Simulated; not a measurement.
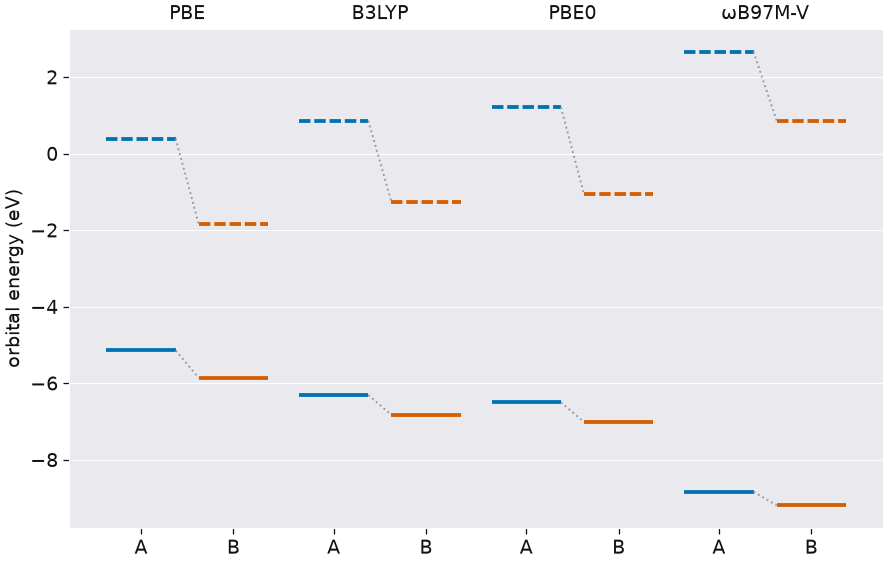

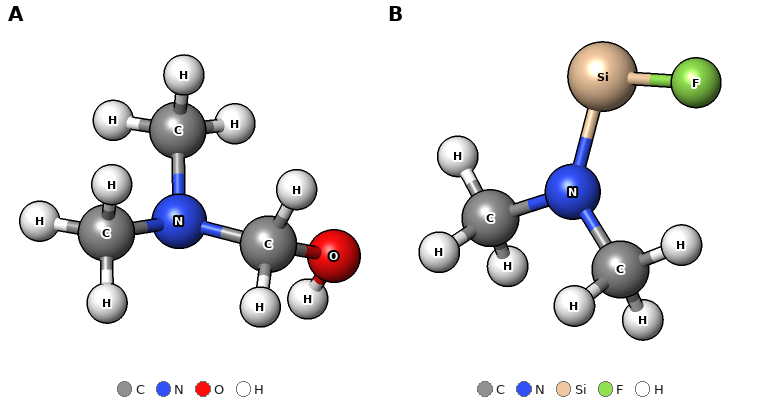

One change: A, C₃H₉NO (SMILES CN(C)CO), becomes B, C₂H₆FNSi (SMILES CN(C)[Si]F). CH₃O (bound through C) on N is replaced by SiF (bound through Si). HOMO (solid) and LUMO (dashed) computed in def2-TZVPP at PBE0-D4/def2-TZVP geometries, both minima by their frequencies, gas phase. Empty levels above zero depend strongly on the basis.

> What does the change do to HOMO and LUMO?

PBE: the HOMO falls by 0.72 eV, the LUMO falls by 2.24 eV, and the separation goes from 5.54 to 4.01 eV. B3LYP: the HOMO falls by 0.52 eV, the LUMO falls by 2.12 eV, and the separation goes from 7.17 to 5.57 eV. PBE0: the HOMO falls by 0.52 eV, the LUMO falls by 2.28 eV, and the separation goes from 7.71 to 5.95 eV. ωB97M-V: the HOMO falls by 0.35 eV, the LUMO falls by 1.80 eV, and the separation goes from 11.50 to 10.05 eV.

> Do the functionals agree on the effect?

They agree on the direction for both levels; the HOMO shift lies between −0.72 and −0.35 eV and the LUMO shift between −2.28 and −1.80 eV, while the separations themselves differ by up to 6.0 eV between functionals.

Known limits of this run: one conformer of each flexible molecule.
